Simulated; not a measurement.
# Band gap in an electric field: 1T-CaCl₂ four layers, AA

Runs of 1T-CaCl₂ four layers, AA, by PBE; each point is a run of its own.

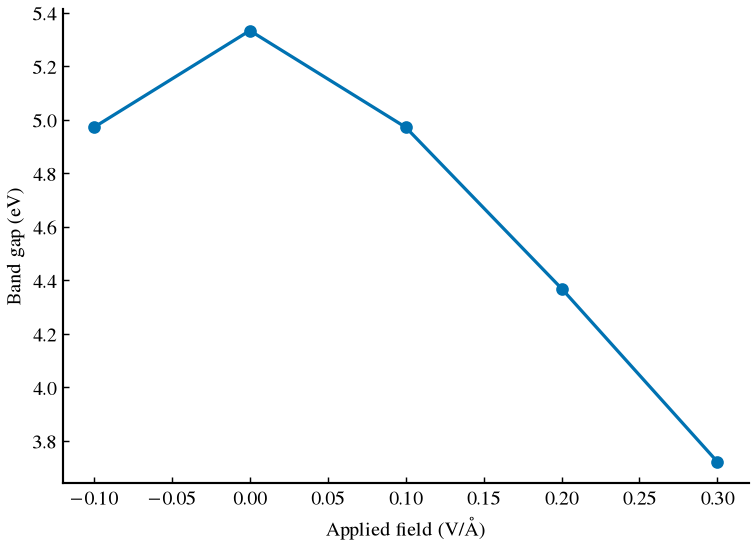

Without a field the gap is 5.33 eV; at 0.3 V/Å it is 3.72 eV.

```
Applied field (V/Å)  Band gap (eV)
               −0.1           4.97
                  0           5.33
                0.1           4.97
                0.2           4.37
                0.3           3.72
```

Values given without a source come from calculations.

Measured cost of this study's runs, whether or not they are used above (PBE-D3(BJ), CaCl2, 12 atoms, k-mesh 12×12×1, cutoff 420 eV), all on 4 threads of Arm Neoverse V2, shared host:

| run | runs | wall time |
| --- | --- | --- |
| SCF, bands and DOS | 1 | 44 s |
| SCF and bands | 4 | 43 to 44 s each |
